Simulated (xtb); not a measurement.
# GFN1-xTB run of CH5BO (BH2(OMe))

What is the vertical singlet–triplet gap of CH5BO (BH2(OMe)) at GFN1-xTB? 

Program for the calculation: xtb 6.7.1.

14 further runs of the same task are left out: 14 set aside as unsound or not needed.

### Step 1. The system as given

The species is CH5BO (8 atoms), meant as a singlet with charge 0. SMILES: `[H]B([H])OC`. The shape is that of a GFN2-xTB optimisation.

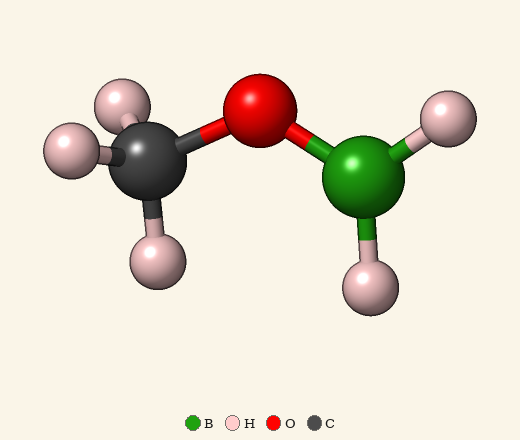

The structure, seen from a chosen angle (boron green, hydrogen pink, oxygen red, carbon dark grey).

### Step 2. Energy and forces at GFN1-xTB

.CHRG

```
0
```

.UHF

```
0
```

start.xyz

```xyz
8
start
B      0.43561     1.00627     0.79070
H      1.56928     0.77135     0.54983
H      0.11745     1.87772     1.50710
O     -0.55918     0.31042     0.27076
C     -0.40873    -0.77540    -0.60698
H     -1.00429    -0.58447    -1.50265
H     -0.78668    -1.67714    -0.11860
H      0.63653    -0.92875    -0.89017
```

Launch:

```console
xtb --gfn1 --grad --json --parallel 1 -- start.xyz | tee xtb.out
```

Log, shortened:

```text
* xtb version 6.7.1
[...]
[WARNING] Please study the warnings concerning your input carefully
-1- prog_main_parseArguments: The use of '--gfn1' is discouraged, please use '--gfn 1' next time
########################################################################
[...]
          :  # basis functions                  22          :
[...]
          :  # electrons                        18          :
[...]
          :  Hamiltonian                  GFN1-xTB          :
[...]
          :  net charge                          0          :
          :  unpaired electrons                  0          :
[...]
   *** convergence criteria satisfied after 11 iterations ***
[...]
         ::                     SUMMARY                     ::
         :::::::::::::::::::::::::::::::::::::::::::::::::::::
         :: total energy             -10.917583360049 Eh    ::
         :: gradient norm              0.021405608819 Eh/a0 ::
         :: HOMO-LUMO gap              6.064795070293 eV    ::
         ::.................................................::
         :: SCC energy               -11.025879240054 Eh    ::
         :: -> electrostatic           0.031524963603 Eh    ::
         :: repulsion energy           0.109746518482 Eh    ::
         :: dispersion energy         -0.001450638478 Eh    ::
         :: halogen bond corr.         0.000000000000 Eh    ::
         :: add. restraining           0.000000000000 Eh    ::
         :: total charge               0.000000000000 e     ::
         :::::::::::::::::::::::::::::::::::::::::::::::::::::
[...]
         9        2.0000           -0.4347645             -11.8305 (HOMO)
        10                         -0.2118874              -5.7657 (LUMO)
[...]
     #   Z sym  total        # sym  WBO       # sym  WBO       # sym  WBO
 ---------------------------------------------------------------------------
     1   5 B    3.219 --     4 O    1.275     3 H    0.957     2 H    0.944
     2   1 H    0.991 --     1 B    0.944
     3   1 H    1.006 --     1 B    0.957
     4   8 O    2.271 --     1 B    1.275     5 C    0.934
     5   6 C    3.912 --     6 H    0.982     7 H    0.981     8 H    0.980
                             4 O    0.934
     6   1 H    1.015 --     5 C    0.982
     7   1 H    1.015 --     5 C    0.981
     8   1 H    1.012 --     5 C    0.980
 ---------------------------------------------------------------------------
[...]
          | TOTAL ENERGY              -10.917583360049 Eh   |
          | GRADIENT NORM               0.021405608819 Eh/α |
          | HOMO-LUMO GAP               6.064795070293 eV   |
           -------------------------------------------------
[...]
```

Standard error:

```text
normal termination of xtb
```

Run time: 0.039 s. Hardware: 1 thread of Intel Xeon Platinum 8488C (Sapphire Rapids), shared host.

### Step 3. The triplet, same level

in.coord

```
$coord angs
     0.4356100     1.0062700     0.7907000  B
     1.5692800     0.7713500     0.5498300  H
     0.1174500     1.8777200     1.5071000  H
    -0.5591800     0.3104200     0.2707600  O
    -0.4087300    -0.7754000    -0.6069800  C
    -1.0042900    -0.5844700    -1.5026500  H
    -0.7866800    -1.6771400    -0.1186000  H
     0.6365300    -0.9287500    -0.8901700  H
$end
```

Launch:

```console
xtb in.coord -c 0 -u 2 --grad --json --gfn 1 -P 1 | tee run.log
```

Log, shortened:

```text
* xtb version 6.7.1
[...]
          :  # basis functions                  22          :
[...]
          :  # electrons                        18          :
[...]
          :  Hamiltonian                  GFN1-xTB          :
[...]
          :  net charge                          0          :
          :  unpaired electrons                  2          :
[...]
   *** convergence criteria satisfied after 9 iterations ***
[...]
         ::                     SUMMARY                     ::
         :::::::::::::::::::::::::::::::::::::::::::::::::::::
         :: total energy             -10.679126855083 Eh    ::
         :: gradient norm              0.138364232039 Eh/a0 ::
         :: HOMO-LUMO gap              1.119501866184 eV    ::
         ::.................................................::
         :: SCC energy               -10.787422735088 Eh    ::
         :: -> electrostatic           0.033614207104 Eh    ::
         :: repulsion energy           0.109746518482 Eh    ::
         :: dispersion energy         -0.001450638478 Eh    ::
         :: halogen bond corr.         0.000000000000 Eh    ::
         :: add. restraining           0.000000000000 Eh    ::
         :: total charge               0.000000000011 e     ::
         :::::::::::::::::::::::::::::::::::::::::::::::::::::
[...]
        10        1.0000           -0.1789031              -4.8682 (HOMO)
        11                         -0.1377622              -3.7487 (LUMO)
[...]
     #   Z sym  total        # sym  WBO       # sym  WBO       # sym  WBO
 ---------------------------------------------------------------------------
     1   5 B    2.629 --     4 O    1.165     3 H    0.715     2 H    0.701
     2   1 H    0.901 --     1 B    0.701     3 H    0.138
     3   1 H    0.934 --     1 B    0.715     2 H    0.138
     4   8 O    2.240 --     1 B    1.165     5 C    0.929
     5   6 C    3.913 --     6 H    0.982     7 H    0.981     8 H    0.975
                             4 O    0.929
     6   1 H    1.016 --     5 C    0.982
     7   1 H    1.015 --     5 C    0.981
     8   1 H    1.010 --     5 C    0.975
 ---------------------------------------------------------------------------
[...]
          | TOTAL ENERGY              -10.679126855083 Eh   |
          | GRADIENT NORM               0.138364232039 Eh/α |
          | HOMO-LUMO GAP               1.119501866184 eV   |
           -------------------------------------------------
[...]
```

Standard error:

```text
normal termination of xtb
```

Wall time 0.039 s (1 thread of Intel Xeon Platinum 8488C (Sapphire Rapids), shared host).

### Step 4. What came out

At GFN1-xTB:

| quantity | value |
| --- | --- |
| singlet: total energy | -10.91758 Eh |
| singlet: dipole moment | 1.98 D |
| singlet: HOMO energy | -11.83 eV |
| singlet: LUMO energy | -5.77 eV |
| singlet: HOMO–LUMO gap | 6.06 eV |
| singlet: dispersion energy | -3.81 kJ/mol |
| singlet: largest force on an atom | 0.693 eV/Å |
| triplet: total energy | -10.67913 Eh |
| triplet: dipole moment | 1.82 D |
| triplet: HOMO energy (partly filled) | -4.87 eV |
| triplet: LUMO energy | -3.75 eV |
| triplet: dispersion energy | -3.81 kJ/mol |
| triplet: largest force on an atom | 5.322 eV/Å |
| vertical energy of the triplet above the singlet | 6.489 eV |

What this shows: The method runs without spin polarisation, so open shells lack the exchange term that lowers high spin: such gaps come out too high and can have the wrong sign. The largest force (singlet) is 0.69 eV/Å: the shape isn't a stationary point for this species at this level. At this shape the triplet lies 6.49 eV (150 kcal/mol) above the singlet. Mulliken charges (singlet) run from -0.42 on O4 to +0.37 on B1. Mulliken charges (triplet) run from -0.41 on O4 to +0.18 on C5.
